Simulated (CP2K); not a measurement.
# B 1s spectrum of ammonia borane

The B K edge of one free molecule of ammonia borane (BNH₆), computed by linear-response time-dependent DFT in CP2K (PBE with 45 % exact exchange, aug-cc-pVTZ basis) at a relaxed geometry; the core level is corrected by the GW2X method. Each line is drawn as a Gaussian of 0.4 eV full width. The dashed line marks the ionisation threshold.

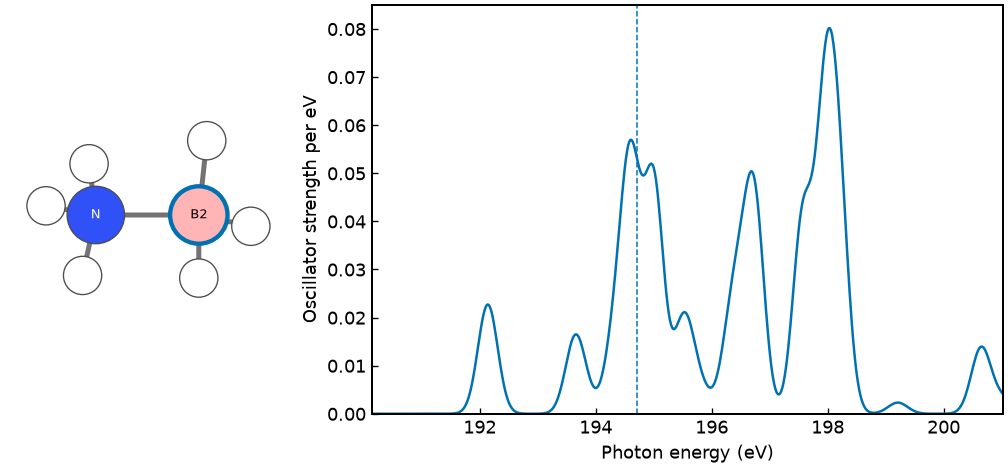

The first maximum lies at 192.1 eV, 2.6 eV below the threshold at 194.7 eV. Vibrations and relativity are left out; lines and thresholds can be off by up to about 3 eV. Above the threshold the continuum is cut into single lines by the finite basis, so their positions mean little.

Run time: 31 s on 2 threads of Arm Neoverse V1, shared host (CP2K, core-level spectrum, PBEh(45%), all-electron, BH6N, 8 atoms, basis aug-cc-pVTZ).
